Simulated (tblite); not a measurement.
C$_{7}$H$_{8}$FNSi: geometry relaxation

The run: geometry relaxation of C$_{7}$H$_{8}$FNSi. Method and program: GFN2-xTB geometry optimisation, gas phase (tblite 0.8.0).

It belongs to a series of runs on one base structure; here: constitutional isomer.

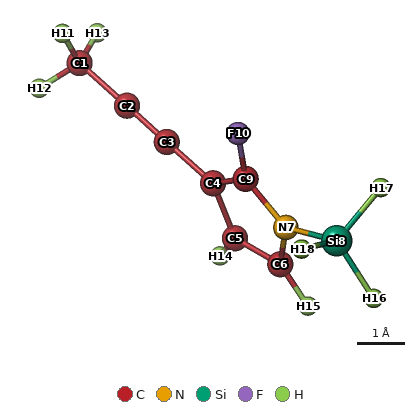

*The input geometry (ball-and-stick view, seen at a tilt; atoms are numbered from 1 in the order of the input).*

Bond lengths as drawn: C–C 1.22 to 1.45 Å, C–F 1.34 Å, C–H 1.07 to 1.10 Å, C–N 1.36 to 1.38 Å, H–Si 1.48 to 1.49 Å and N–Si 1.76 Å.

Input:
```
{"job": {"kind": "relax", "xc": "GFN2-xTB", "basis": "xTB"}, "charge": 0, "multiplicity": 1}
C     -4.228800     0.581000    -0.504900
C     -2.832900     0.300500    -0.253500
C     -1.659800     0.058700    -0.030000
C     -0.296000    -0.208300     0.209000
C      0.236900    -1.107200     1.193900
C      1.611900    -1.062100     1.075400
N      1.917300    -0.171600     0.072700
Si     3.535100     0.254900    -0.462400
C      0.775200     0.338500    -0.448700
F      0.682600     1.236900    -1.441200
H     -4.348300     1.497500    -1.095300
H     -4.790700     0.713700     0.434400
H     -4.711000    -0.233100    -1.049000
H     -0.316900    -1.713300     1.884700
H      2.379900    -1.581000     1.635900
H      4.543300    -0.496500     0.335900
H      3.713000    -0.100800    -1.896700
H      3.780400     1.698600    -0.278500
```

The first line tells a small driver script what to run in tblite; the rest is the geometry in Å.

Machine: 1 CPU thread, shared host.

Launch command:
```bash
OMP_NUM_THREADS=1 python <driver script> task.json out
```

Log:
```
step      E/eV     max force
  0    -773.32773    1.597
  1    -773.36061    4.093
  2    -773.43258    1.387
  3    -773.46740    0.713
  4    -773.48316    0.396
  5    -773.49347    0.315
  6    -773.49925    0.251
  7    -773.50620    0.248
  8    -773.51171    0.220
  9    -773.51630    0.190
 10    -773.51917    0.132
 11    -773.52121    0.112
 12    -773.52269    0.117
 13    -773.52387    0.104
 14    -773.52475    0.077
 15    -773.52532    0.056
 16    -773.52573    0.057
 17    -773.52602    0.041
 18    -773.52622    0.039
 19    -773.52635    0.027
 20    -773.52645    0.032
 21    -773.52658    0.037
 22    -773.52674    0.042
 23    -773.52690    0.042
 24    -773.52703    0.024
 25    -773.52711    0.023
 26    -773.52718    0.019
 27    -773.52726    0.026
 28    -773.52735    0.025
 29    -773.52746    0.023
 30    -773.52754    0.020
 31    -773.52759    0.012
 32    -773.52760    0.011
 33    -773.52762    0.009
```

Trajectory as extended XYZ (Å, eV, eV/Å), 12 of the 34 frames kept, from step=0 to step=33:
```
18
Properties=species:S:1:pos:R:3:forces:R:3 step=0 energy=-773.32773
C    -4.2288    0.5810   -0.5049   -0.3870   0.1920   0.1560
C    -2.8329    0.3005   -0.2535    1.3910  -0.3030   0.2940
C    -1.6598    0.0587   -0.0300   -1.5020   0.2980  -0.2790
C    -0.2960   -0.2083    0.2090   -0.4790  -0.3450   0.4150
C     0.2369   -1.1072    1.1939    0.9420   0.1290  -0.2650
C     1.6119   -1.0621    1.0754   -1.3590   0.1290   0.0000
N     1.9173   -0.1716    0.0727    1.4910   0.3490  -0.4550
Si    3.5351    0.2549   -0.4624    0.8550   0.0570  -0.3450
C     0.7752    0.3385   -0.4487   -0.9480  -0.4980   0.6190
F     0.6826    1.2369   -1.4412    0.7110  -0.1360   0.1090
H    -4.3483    1.4975   -1.0953    0.1540  -0.1450   0.0950
H    -4.7907    0.7137    0.4344    0.3220  -0.0300  -0.1850
H    -4.7110   -0.2331   -1.0490    0.1610  -0.0600  -0.0350
H    -0.3169   -1.7133    1.8847   -0.0700   0.1000  -0.0880
H     2.3799   -1.5810    1.6359   -0.2760   0.2820  -0.3330
H     4.5433   -0.4965    0.3359   -0.5480   0.1420  -0.1420
H     3.7130   -0.1008   -1.8967   -0.2300   0.0650   0.4220
H     3.7804    1.6986   -0.2785   -0.2280  -0.2250   0.0160
18
Properties=species:S:1:pos:R:3:forces:R:3 step=3 energy=-773.46740
C    -4.2328    0.5834   -0.5020   -0.0510  -0.0210  -0.0490
C    -2.8346    0.3000   -0.2519    0.4380  -0.1080   0.1250
C    -1.6709    0.0593   -0.0303   -0.6760   0.0790  -0.0630
C    -0.3150   -0.2182    0.2210    0.0750  -0.0910   0.0930
C     0.2406   -1.1095    1.1933    0.6100   0.1970  -0.2750
C     1.6028   -1.0524    1.0682   -0.6410   0.2370  -0.2040
N     1.9415   -0.1632    0.0622    0.0210   0.0820  -0.0880
Si    3.5679    0.2597   -0.4761    0.0220   0.0840  -0.0630
C     0.7594    0.3248   -0.4318    0.0050  -0.1390   0.1670
F     0.7106    1.2260   -1.4307    0.4250  -0.1840   0.1780
H    -4.3418    1.4935   -1.0924    0.0890   0.0140   0.0010
H    -4.7798    0.7132    0.4319    0.0980   0.0100   0.0810
H    -4.7035   -0.2348   -1.0497    0.1040  -0.0410  -0.0180
H    -0.3157   -1.7067    1.8782   -0.1180  -0.1050   0.1340
H     2.3634   -1.5680    1.6207   -0.0120   0.0550  -0.0800
H     4.5233   -0.4932    0.3326   -0.1750  -0.0780   0.0820
H     3.7043   -0.0992   -1.8838   -0.1050  -0.0360  -0.0490
H     3.7716    1.6917   -0.2777   -0.1090   0.0470   0.0260
18
Properties=species:S:1:pos:R:3:forces:R:3 step=6 energy=-773.49925
C    -4.2341    0.5824   -0.5033    0.0180   0.0030   0.0220
C    -2.8383    0.2990   -0.2487   -0.1100   0.0070  -0.0050
C    -1.6823    0.0557   -0.0262    0.1830  -0.0770   0.0750
C    -0.3219   -0.2215    0.2245    0.0310   0.0590  -0.0730
C     0.2474   -1.1076    1.1883   -0.1620  -0.0220   0.0400
C     1.5951   -1.0388    1.0564    0.1110  -0.0880   0.0860
N     1.9441   -0.1568    0.0556   -0.0570  -0.0430   0.0690
Si    3.5736    0.2668   -0.4832   -0.1640   0.0000   0.0140
C     0.7579    0.3167   -0.4216   -0.0010   0.0660  -0.0740
F     0.7507    1.2112   -1.4169    0.1880   0.1050  -0.1290
H    -4.3331    1.4939   -1.0919    0.0340   0.0140  -0.0110
H    -4.7694    0.7138    0.4373    0.0220   0.0000   0.0220
H    -4.6939   -0.2393   -1.0518    0.0220  -0.0320  -0.0180
H    -0.3158   -1.7062    1.8787    0.0730   0.0120  -0.0120
H     2.3528   -1.5570    1.6070    0.0720  -0.0060  -0.0050
H     4.5042   -0.4997    0.3394   -0.1270  -0.0670   0.0720
H     3.6936   -0.1022   -1.8869   -0.0680  -0.0290  -0.0920
H     3.7606    1.6960   -0.2752   -0.0670   0.1010   0.0180
18
Properties=species:S:1:pos:R:3:forces:R:3 step=9 energy=-773.51630
C    -4.2323    0.5813   -0.5019    0.0440  -0.0160   0.0110
C    -2.8388    0.2955   -0.2437    0.1440  -0.0310   0.0190
C    -1.6832    0.0463   -0.0166   -0.0770   0.0560  -0.0630
C    -0.3204   -0.2168    0.2180    0.0190   0.0010   0.0030
C     0.2426   -1.1055    1.1856    0.0650   0.0160  -0.0080
C     1.5928   -1.0398    1.0586   -0.0220  -0.0360   0.0310
N     1.9375   -0.1586    0.0610    0.0340  -0.0180   0.0200
Si    3.5555    0.2729   -0.4874    0.0770   0.0070  -0.0380
C     0.7607    0.3214   -0.4262    0.0790   0.0390  -0.0480
F     0.8086    1.2148   -1.4246   -0.0180   0.0460  -0.0500
H    -4.3215    1.4950   -1.0923   -0.0020  -0.0520   0.0310
H    -4.7594    0.7141    0.4441   -0.0330  -0.0100  -0.0550
H    -4.6833   -0.2456   -1.0547   -0.0100   0.0590   0.0430
H    -0.3088   -1.7066    1.8802   -0.0380   0.0050  -0.0070
H     2.3591   -1.5525    1.5988    0.0620  -0.0630   0.0690
H     4.4673   -0.5132    0.3539   -0.1750   0.0530  -0.0530
H     3.6740   -0.1078   -1.8999   -0.0720   0.0460   0.1220
H     3.7409    1.7113   -0.2713   -0.0760  -0.1000  -0.0270
18
Properties=species:S:1:pos:R:3:forces:R:3 step=12 energy=-773.52269
C    -4.2266    0.5794   -0.4996    0.0060  -0.0040   0.0100
C    -2.8340    0.2932   -0.2419   -0.0220   0.0060  -0.0060
C    -1.6788    0.0469   -0.0183    0.1080   0.0280  -0.0360
C    -0.3148   -0.2133    0.2140    0.0420   0.0060  -0.0030
C     0.2440   -1.1037    1.1847    0.0320   0.0030  -0.0070
C     1.5947   -1.0440    1.0626    0.0440   0.0300  -0.0310
N     1.9395   -0.1610    0.0647    0.0390   0.0060  -0.0200
Si    3.5517    0.2754   -0.4908   -0.0560   0.0060   0.0200
C     0.7682    0.3254   -0.4309    0.0250  -0.0370   0.0420
F     0.8260    1.2205   -1.4320   -0.0280  -0.0640   0.0740
H    -4.3175    1.4910   -1.0898    0.0140   0.0080  -0.0010
H    -4.7599    0.7131    0.4414   -0.0190  -0.0050   0.0070
H    -4.6814   -0.2429   -1.0517   -0.0140  -0.0150   0.0020
H    -0.3100   -1.7052    1.8788   -0.0330   0.0370  -0.0420
H     2.3661   -1.5571    1.6028   -0.0570   0.0010   0.0030
H     4.4383   -0.5143    0.3555   -0.0040  -0.0350   0.0390
H     3.6597   -0.1053   -1.8949   -0.0380   0.0120  -0.0360
H     3.7260    1.7084   -0.2729   -0.0380   0.0180  -0.0170
18
Properties=species:S:1:pos:R:3:forces:R:3 step=15 energy=-773.52532
C    -4.2233    0.5778   -0.4976    0.0020  -0.0030  -0.0010
C    -2.8294    0.2917   -0.2405    0.0080  -0.0030   0.0070
C    -1.6706    0.0520   -0.0247   -0.0110   0.0260  -0.0250
C    -0.3087   -0.2120    0.2130   -0.0140  -0.0040   0.0040
C     0.2485   -1.1024    1.1834   -0.0290  -0.0010   0.0010
C     1.5989   -1.0434    1.0619   -0.0170  -0.0280   0.0320
N     1.9441   -0.1621    0.0650   -0.0100  -0.0220   0.0240
Si    3.5477    0.2772   -0.4915    0.0460  -0.0060  -0.0100
C     0.7749    0.3235   -0.4288   -0.0060   0.0030  -0.0040
F     0.8318    1.2167   -1.4281   -0.0120   0.0180  -0.0180
H    -4.3136    1.4895   -1.0883    0.0160   0.0030   0.0020
H    -4.7617    0.7119    0.4408    0.0180  -0.0040   0.0110
H    -4.6814   -0.2432   -1.0498    0.0130  -0.0140   0.0010
H    -0.3143   -1.7000    1.8730   -0.0060   0.0120  -0.0140
H     2.3636   -1.5595    1.6054    0.0060  -0.0140   0.0180
H     4.4230   -0.5184    0.3604    0.0300  -0.0220   0.0260
H     3.6478   -0.1024   -1.8961   -0.0180   0.0080  -0.0450
H     3.7140    1.7094   -0.2757   -0.0150   0.0530  -0.0100
18
Properties=species:S:1:pos:R:3:forces:R:3 step=18 energy=-773.52622
C    -4.2219    0.5770   -0.4970    0.0000  -0.0010  -0.0010
C    -2.8282    0.2911   -0.2396   -0.0060   0.0010   0.0000
C    -1.6675    0.0565   -0.0296   -0.0140   0.0030   0.0010
C    -0.3075   -0.2113    0.2123    0.0010   0.0110  -0.0130
C     0.2474   -1.1020    1.1829   -0.0100   0.0000   0.0000
C     1.5984   -1.0456    1.0644   -0.0150   0.0020  -0.0040
N     1.9456   -0.1645    0.0671    0.0130   0.0030  -0.0030
Si    3.5501    0.2773   -0.4923    0.0090   0.0030   0.0000
C     0.7771    0.3229   -0.4283    0.0120   0.0010  -0.0030
F     0.8317    1.2166   -1.4278    0.0100   0.0010  -0.0010
H    -4.3106    1.4892   -1.0875    0.0050  -0.0060   0.0040
H    -4.7603    0.7110    0.4418    0.0200  -0.0030   0.0020
H    -4.6799   -0.2448   -1.0489    0.0170  -0.0010   0.0030
H    -0.3176   -1.6975    1.8702   -0.0270  -0.0180   0.0220
H     2.3628   -1.5622    1.6086   -0.0110  -0.0080   0.0100
H     4.4217   -0.5220    0.3647    0.0110   0.0160  -0.0160
H     3.6417   -0.1000   -1.9012   -0.0070   0.0180   0.0150
H     3.7081    1.7146   -0.2783   -0.0090  -0.0220  -0.0160
18
Properties=species:S:1:pos:R:3:forces:R:3 step=21 energy=-773.52658
C    -4.2213    0.5765   -0.4968    0.0070  -0.0010   0.0040
C    -2.8284    0.2910   -0.2394    0.0100   0.0020  -0.0040
C    -1.6671    0.0587   -0.0314    0.0260  -0.0050   0.0060
C    -0.3071   -0.2100    0.2109    0.0050  -0.0050   0.0060
C     0.2451   -1.1020    1.1829   -0.0040  -0.0010   0.0010
C     1.5966   -1.0465    1.0652   -0.0010  -0.0020   0.0020
N     1.9472   -0.1655    0.0681   -0.0150  -0.0080   0.0090
Si    3.5521    0.2774   -0.4925   -0.0340  -0.0100   0.0100
C     0.7793    0.3228   -0.4284   -0.0040  -0.0010   0.0010
F     0.8334    1.2168   -1.4279    0.0200  -0.0040   0.0040
H    -4.3087    1.4885   -1.0869   -0.0060   0.0040  -0.0040
H    -4.7571    0.7103    0.4429   -0.0020  -0.0010   0.0090
H    -4.6773   -0.2459   -1.0483   -0.0020  -0.0070  -0.0030
H    -0.3220   -1.6979    1.8709    0.0050   0.0170  -0.0190
H     2.3603   -1.5641    1.6111   -0.0260   0.0030  -0.0020
H     4.4233   -0.5214    0.3643    0.0200   0.0120  -0.0130
H     3.6383   -0.0966   -1.9017    0.0010   0.0070   0.0010
H     3.7046    1.7145   -0.2815    0.0010   0.0000  -0.0070
18
Properties=species:S:1:pos:R:3:forces:R:3 step=24 energy=-773.52703
C    -4.2192    0.5756   -0.4959    0.0070  -0.0010   0.0010
C    -2.8261    0.2911   -0.2397    0.0110   0.0060  -0.0070
C    -1.6642    0.0612   -0.0333   -0.0110   0.0010  -0.0040
C    -0.3057   -0.2088    0.2094   -0.0090  -0.0040   0.0070
C     0.2415   -1.1017    1.1826    0.0030   0.0050  -0.0050
C     1.5930   -1.0482    1.0668    0.0010  -0.0100   0.0130
N     1.9472   -0.1682    0.0709   -0.0090  -0.0080   0.0070
Si    3.5494    0.2761   -0.4913    0.0030   0.0030  -0.0080
C     0.7818    0.3224   -0.4283   -0.0110  -0.0030   0.0060
F     0.8402    1.2164   -1.4273    0.0160  -0.0020   0.0010
H    -4.3070    1.4878   -1.0863   -0.0120  -0.0070   0.0050
H    -4.7525    0.7089    0.4457   -0.0080  -0.0030  -0.0110
H    -4.6733   -0.2483   -1.0477   -0.0080   0.0090   0.0090
H    -0.3282   -1.6963    1.8694    0.0040   0.0160  -0.0180
H     2.3528   -1.5670    1.6148    0.0100  -0.0130   0.0130
H     4.4287   -0.5182    0.3610    0.0110   0.0070  -0.0100
H     3.6334   -0.0904   -1.9022    0.0000  -0.0100  -0.0080
H     3.6994    1.7138   -0.2872    0.0010   0.0140   0.0100
18
Properties=species:S:1:pos:R:3:forces:R:3 step=27 energy=-773.52726
C    -4.2179    0.5752   -0.4954   -0.0160   0.0040  -0.0040
C    -2.8248    0.2922   -0.2410   -0.0150   0.0070  -0.0050
C    -1.6633    0.0620   -0.0343   -0.0020  -0.0020   0.0010
C    -0.3058   -0.2084    0.2093    0.0070   0.0070  -0.0080
C     0.2404   -1.1012    1.1821    0.0030  -0.0030   0.0050
C     1.5920   -1.0499    1.0688    0.0070   0.0020  -0.0030
N     1.9467   -0.1702    0.0728    0.0220   0.0020  -0.0020
Si    3.5482    0.2761   -0.4916    0.0070   0.0120  -0.0070
C     0.7822    0.3220   -0.4276    0.0200  -0.0030   0.0020
F     0.8448    1.2157   -1.4267    0.0070  -0.0050   0.0050
H    -4.3082    1.4868   -1.0857   -0.0090   0.0060  -0.0030
H    -4.7518    0.7080    0.4457   -0.0040  -0.0010   0.0030
H    -4.6729   -0.2483   -1.0463   -0.0060  -0.0040   0.0000
H    -0.3309   -1.6941    1.8671   -0.0180  -0.0120   0.0140
H     2.3506   -1.5699    1.6180    0.0020  -0.0050   0.0030
H     4.4328   -0.5156    0.3579    0.0010   0.0070  -0.0100
H     3.6315   -0.0892   -1.9032   -0.0030  -0.0110  -0.0010
H     3.6976    1.7149   -0.2883   -0.0030  -0.0010   0.0090
18
Properties=species:S:1:pos:R:3:forces:R:3 step=30 energy=-773.52754
C    -4.2186    0.5752   -0.4954   -0.0090   0.0010  -0.0020
C    -2.8243    0.2949   -0.2437    0.0030  -0.0030   0.0050
C    -1.6631    0.0633   -0.0360    0.0160   0.0040  -0.0030
C    -0.3049   -0.2071    0.2083    0.0120  -0.0030   0.0010
C     0.2390   -1.1009    1.1822   -0.0040  -0.0050   0.0060
C     1.5914   -1.0524    1.0716   -0.0030  -0.0010  -0.0010
N     1.9492   -0.1733    0.0757    0.0050  -0.0030   0.0080
Si    3.5482    0.2782   -0.4936   -0.0020  -0.0030   0.0020
C     0.7860    0.3207   -0.4259    0.0120  -0.0010  -0.0030
F     0.8541    1.2140   -1.4250    0.0000   0.0030  -0.0030
H    -4.3117    1.4865   -1.0852   -0.0120   0.0130  -0.0090
H    -4.7512    0.7063    0.4463   -0.0040   0.0050   0.0140
H    -4.6733   -0.2492   -1.0444   -0.0070  -0.0120  -0.0120
H    -0.3375   -1.6922    1.8654    0.0070  -0.0030   0.0040
H     2.3474   -1.5749    1.6232   -0.0090   0.0100  -0.0130
H     4.4391   -0.5104    0.3516    0.0030   0.0010  -0.0020
H     3.6277   -0.0893   -1.9050   -0.0040  -0.0050   0.0010
H     3.6937    1.7168   -0.2883   -0.0040   0.0020   0.0050
18
Properties=species:S:1:pos:R:3:forces:R:3 step=33 energy=-773.52762
C    -4.2192    0.5753   -0.4955    0.0040  -0.0010   0.0010
C    -2.8240    0.2953   -0.2439    0.0000  -0.0010   0.0010
C    -1.6623    0.0640   -0.0368   -0.0020   0.0070  -0.0060
C    -0.3040   -0.2069    0.2080   -0.0040   0.0010  -0.0020
C     0.2385   -1.1011    1.1825    0.0000   0.0020  -0.0030
C     1.5908   -1.0530    1.0722   -0.0010   0.0010   0.0000
N     1.9501   -0.1740    0.0769   -0.0020   0.0020  -0.0010
Si    3.5482    0.2784   -0.4939    0.0010  -0.0010   0.0020
C     0.7876    0.3204   -0.4258   -0.0030   0.0000   0.0000
F     0.8562    1.2138   -1.4249    0.0020  -0.0010   0.0010
H    -4.3134    1.4870   -1.0856   -0.0060  -0.0060   0.0030
H    -4.7512    0.7063    0.4472    0.0030   0.0010  -0.0050
H    -4.6738   -0.2500   -1.0447    0.0010   0.0060   0.0020
H    -0.3384   -1.6922    1.8655    0.0070  -0.0020   0.0020
H     2.3464   -1.5753    1.6235    0.0040   0.0000  -0.0010
H     4.4408   -0.5092    0.3501    0.0050  -0.0010   0.0010
H     3.6265   -0.0897   -1.9052   -0.0040  -0.0020   0.0020
H     3.6925    1.7173   -0.2879   -0.0040  -0.0020   0.0030
```

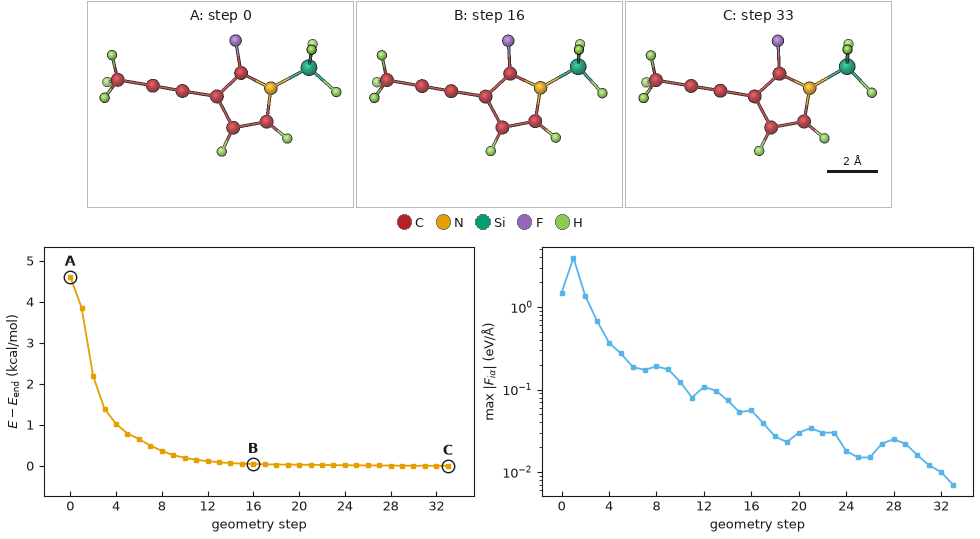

*Frames of the relaxation (ball-and-stick view, seen at a tilt) above the curves, on which the letters mark them (steps are counted from 0).*

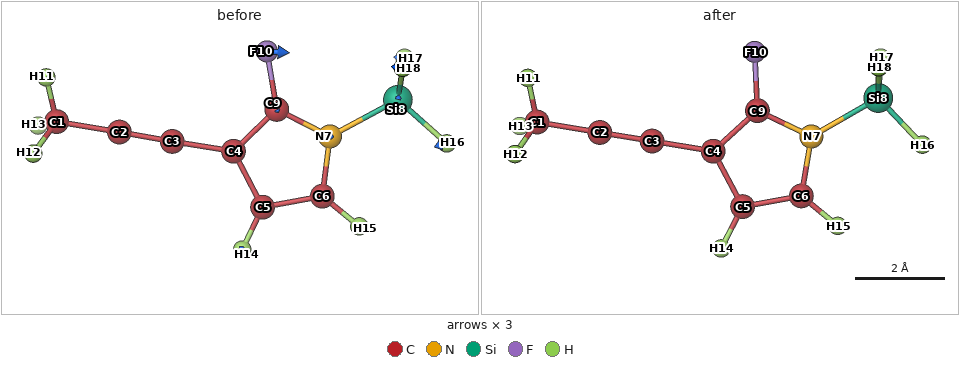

*Before (left) and after (right) the relaxation, at one scale (ball-and-stick view, seen at a tilt). The blue arrows give the displacements, magnified 3 times.*

After 33 geometry steps the energy has fallen by 4.61 kcal/mol. The largest force component goes from 1.5 to 0.007 eV/Å. The atom that moves furthest after the best rigid fit is F10 (0.18 Å). By element the largest moves are F 0.18 Å, H 0.10 Å, Si 0.04 Å, N 0.03 Å, C 0.03 Å. Among the contacts that change: Si8–H16 1.489 → 1.459 Å, C5–C6 1.381 → 1.358 Å, C2–C3 1.218 → 1.202 Å, Si8–H18 1.476 → 1.461 Å. Among the angles that change: N7–C9–F10 126.5° → 118.3°, N7–Si8–H16 109.7° → 103.3°, C4–C9–F10 124.6° → 130.0°. (Atoms are counted from 1 in the order of the input.)

Summary:

- outcome: converged
- total energy: −773.5276 eV
- peak memory: 0.18 GiB

Timing: the GFN2-xTB geometry optimisation behind this (18 atoms in its input) took 0.46 s of wall time on one thread of Arm Neoverse N1. The machine was shared with other jobs.
